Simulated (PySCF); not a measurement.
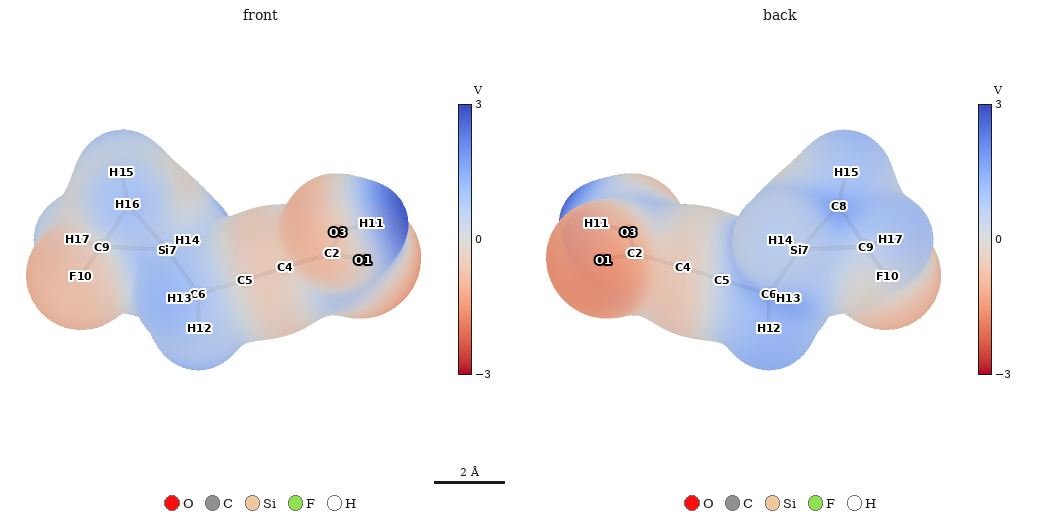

Figure 1: C6H7FO2Si. The molecular electrostatic potential painted on the density surface at 0.002 e/bohr³, seen from the front and from behind; the colour scale runs from red (negative) to blue (positive).

Geometry: GFN2-xTB.

Level of theory: PySCF 2.14.0, PBE0/pcSseg-1, SCF density, gas phase, non-relativistic.

```xyz
17

O     4.3847    0.8368   -0.9164
C     3.6652    0.0725   -0.3252
O     4.1000   -0.7435    0.6490
C     2.2616   -0.0758   -0.5638
C     1.0882   -0.1695   -0.8197
C    -0.3150   -0.2553   -1.0927
Si   -1.2665    1.1320   -0.1910
C    -2.1058    0.6779    1.4369
C    -3.0653    0.6970    0.2394
F    -3.5762   -0.5314   -0.1090
H     5.0523   -0.6169    0.7806
H    -0.4729   -0.1730   -2.1702
H    -0.6965   -1.2255   -0.7676
H    -0.9265    2.5092   -0.4906
H    -2.3015    1.4180    2.1990
H    -1.9519   -0.3018    1.8690
H    -3.8807    1.4109    0.2622
```

Q: Where is the surface potential most negative and most positive?

A: The most negative region (about −1.7 V) lies over O1, the most positive (about +2.6 V) over H11. O1 is a likely acceptor of a hydrogen bond.

Q: What dipole moment does the calculation give?

A: Its dipole moment is 1.62 D.

Cost: the PBE0/pcSseg-1 NMR shielding run behind this (17 atoms in its input) took 90 s on one thread of Arm Neoverse N1, with a peak memory of 0.95 GiB. The host was shared with other jobs, which can slow a run.
